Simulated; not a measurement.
## Electronic structure of HfO2 (slab) in real space

```cif
data_structure
_symmetry_space_group_name_H-M 'P 1'
_symmetry_Int_Tables_number 1
_cell_length_a 2.8600
_cell_length_b 2.8600
_cell_length_c 32.0000
_cell_angle_alpha 90.000
_cell_angle_beta 90.000
_cell_angle_gamma 120.000
_cell_volume 226.68
loop_
_atom_site_label
_atom_site_type_symbol
_atom_site_fract_x
_atom_site_fract_y
_atom_site_fract_z
_atom_site_occupancy
Hf1 Hf 0.00000 0.00000 0.50000 1
O1 O 0.33333 0.66667 0.53897 1
O2 O 0.33333 0.66667 0.46103 1
```

A point of a scan over the structure, not its minimum; not relaxed (largest force 0.7 eV/Å); PAW files of the earlier set (soft_1).

The calculation used DFT PBE+D3(BJ), scalar-relativistic, plane waves, PAW.

The density is the valence pseudo-density of a PAW calculation; it isn't the true density close to the nuclei.

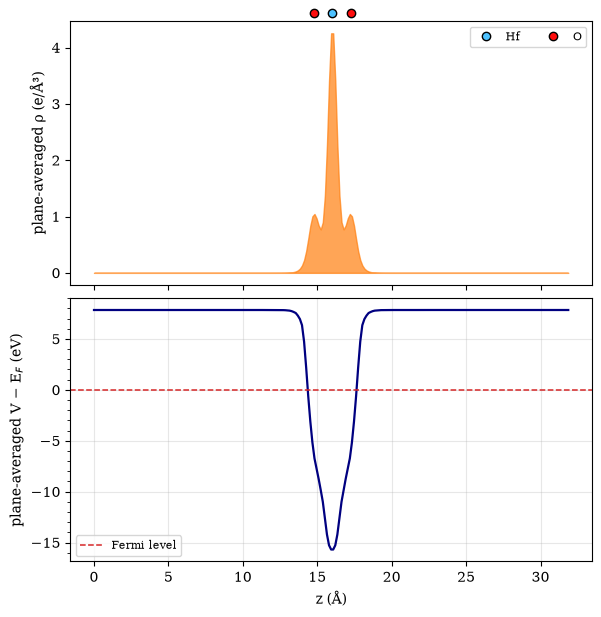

Figure 1. Plane average of the electrostatic potential (local pseudopotential plus Hartree) felt by an electron and of the valence electron density across the slab. Circles mark the heights of the atoms.

How far above the Fermi level of the calculation is the vacuum level?

Answer. 7.8 eV. The slab has a gap, so the Fermi level lies inside it and this isn't a work function in the metallic sense.

What are the slab's thickness and the vacuum gap?

Answer. The outermost nuclei are 2.5 Å apart, in 3 atomic planes; the vacuum between periodic images is 29.5 Å wide.

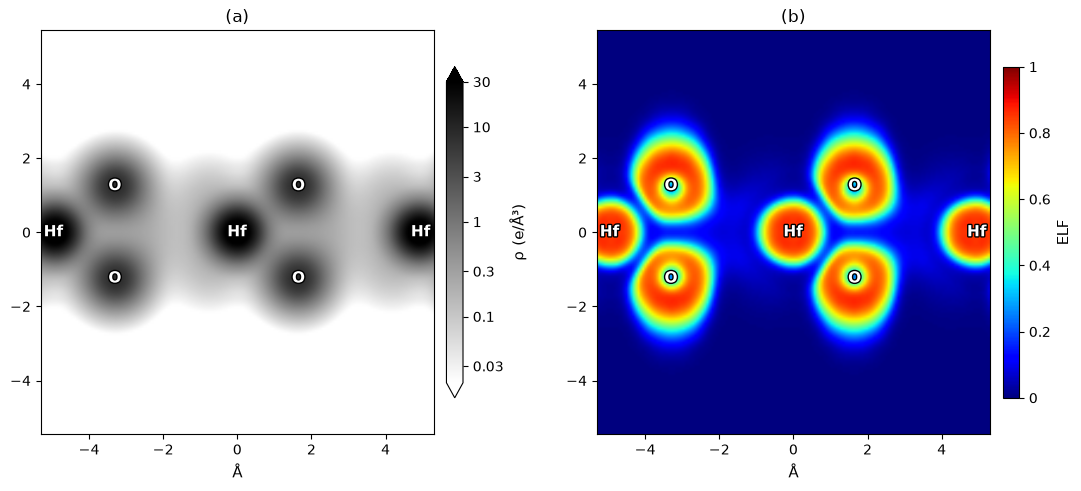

Figure 2. (a) valence electron density; (b) electron localisation function on the (110) plane of the calculation cell, a cut from vacuum to vacuum.

Read the bonding off the picture.

Answer.
- Atoms in the plane: Hf and O.
- Hf–O (2.07 Å): the density is about 0.75 e/Å³ at the midpoint; the ELF peaks at about 0.80 in the valence shell of O, 0.6 Å from its nucleus, and drops to about 0.20 between the two atoms; no shared electron pair shows on this line.
- The density dies away to nearly zero in the vacuum.
- The features right at Hf lie inside the PAW spheres, where the map follows smoothed inner orbitals and isn't to be read closely.

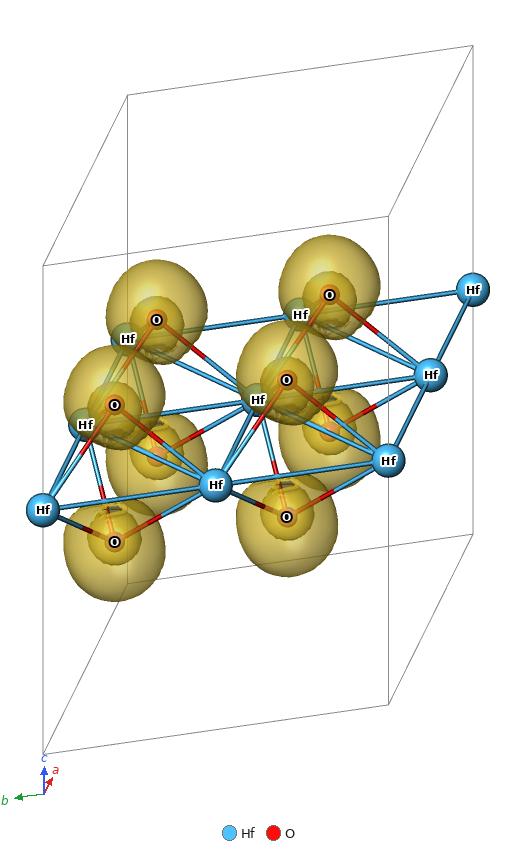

Figure 3. Isosurface of the electron localisation function at 0.75 (yellow), seen at an oblique angle. Only the valence region is drawn (cores and ρ < 0.01 e/Å³ removed). Sticks mark near contacts.

Identify the bonds, lone pairs and shells in this picture.

Answer. The ELF exceeds this value in two regions wrapped around O (the valence shell of each), counted in one cell of 3 atoms. Counts are for one cell; the picture repeats the cell along the surface.


 Hf–Hf (2.86 Å): the ELF is about 0.10 at the midpoint: no shared electron pair shows on this line.

Run time: the PBE+D3(BJ) single point behind this (3 atoms in its input) took 19 s of wall time on one thread of Arm Neoverse V1, with a peak memory of 0.41 GiB. The command was `dft run input.yaml --threads 1 --pin off --max-ram 3072MiB --backend cpu --events-out ev --progress --plain --runs-dir out`. The host was shared, and the program was a development build.
